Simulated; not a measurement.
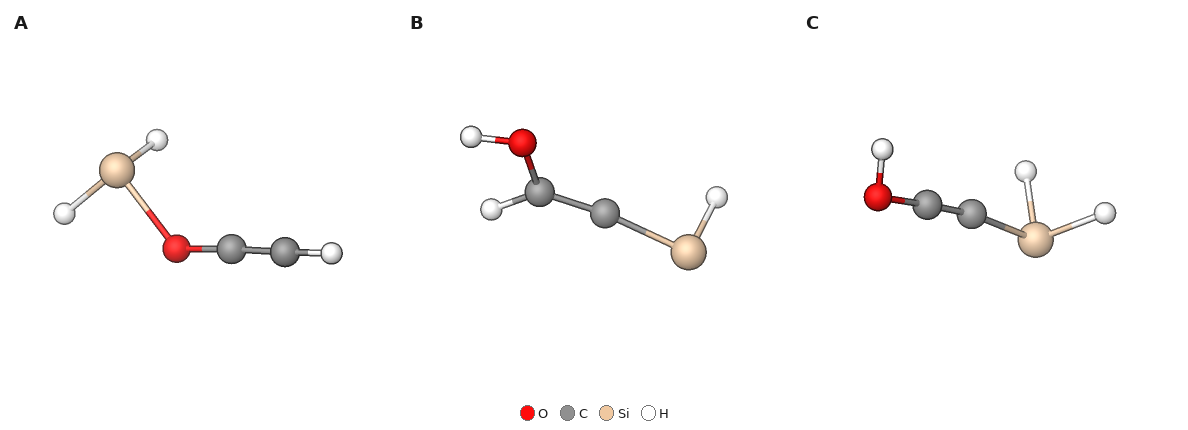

3 stationary structures of one formula. State: charge −1, singlet. Geometries: PBE0-D4/def2-TZVPD. Electronic energies: PBE-D4/def2-TZVPPD, without zero-point energy. No frequency run is at hand to confirm each as a minimum. Each is one conformer, not always the lowest.

### Which is lowest in energy, and by how much?

A is lowest (C1); B lies 0.408 eV above it (C1), C lies 0.853 eV above it.

Cost: 3 timed runs behind this (PBE-D4/def2-TZVPPD; inputs of 7 atoms) needed 5 to 7 s of wall time each, on 2 threads of Intel Xeon Platinum 8259CL. The hosts were shared, and the program was a development build.
